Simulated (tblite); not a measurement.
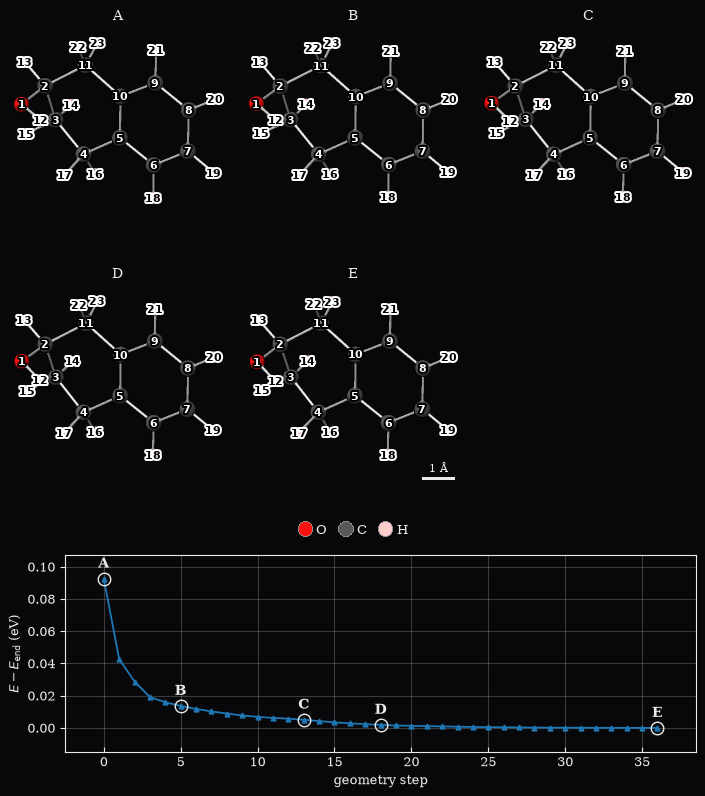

Frames of a relaxation of C$_{10}$H$_{12}$O, marked on the history of the run. The picture is a ball-and-stick view, seen at a tilt.

Theory: tblite 0.8.0, GFN2-xTB geometry optimisation, gas phase. 

### Describe the path.

The energy falls by 0.093 eV in 36 geometry steps. H12 moves most after the best rigid fit: 0.13 Å. By element the largest moves are H 0.13 Å, C 0.05 Å, O 0.05 Å. Among the contacts that change: O1–C2 1.437 → 1.410 Å, C6–C7 1.401 → 1.381 Å, C9–H21 1.099 → 1.081 Å, C3–C4 1.510 → 1.526 Å. Among the angles between lasting bonds that change: O1–C2–C3 109.4° → 112.4°. The run took 0.54 s on 2 threads of Intel(R) Xeon(R) Platinum 8259CL CPU @ 2.50GHz, with other jobs on the host. From step 0 to 5: H atoms move most (0.03 Å), energy −0.079 eV. From step 5 to 13: H atoms move most (0.04 Å), energy −0.009 eV. From step 13 to 18: H12 moves most (0.04 Å), energy −0.003 eV. From step 18 to 36: H12 moves most (0.04 Å), energy −0.002 eV.
